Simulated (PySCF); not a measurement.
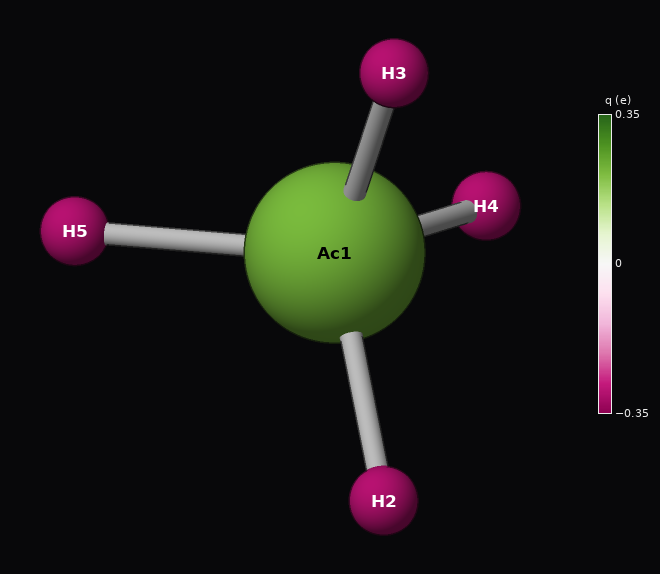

Atoms are coloured by their Mulliken charges. The species has charge −1 and is a spin singlet. The geometry was computed by an optimisation with PBE0/RSC97/def2-TZVP with core potentials. Level of theory: RKS-based PBE0, Ac Stuttgart RSC 1997 with ECP60, H def2-TZVP; scalar-relativistic core potentials; density fitting (PySCF 2.14.0).

Give the Mulliken charges atom by atom.

| atom | value (e) |
| --- | --- |
| Ac1 | 0.22 |
| H2 | −0.31 |
| H3 | −0.31 |
| H4 | −0.31 |
| H5 | −0.31 |

Mulliken values depend strongly on the basis set and can even reverse the polarity of a bond. The search tried a few shapes and spins; others may lie lower.

The PySCF run behind this (5 atoms in its input) took 20 s of wall time on 4 threads (processor not recorded).
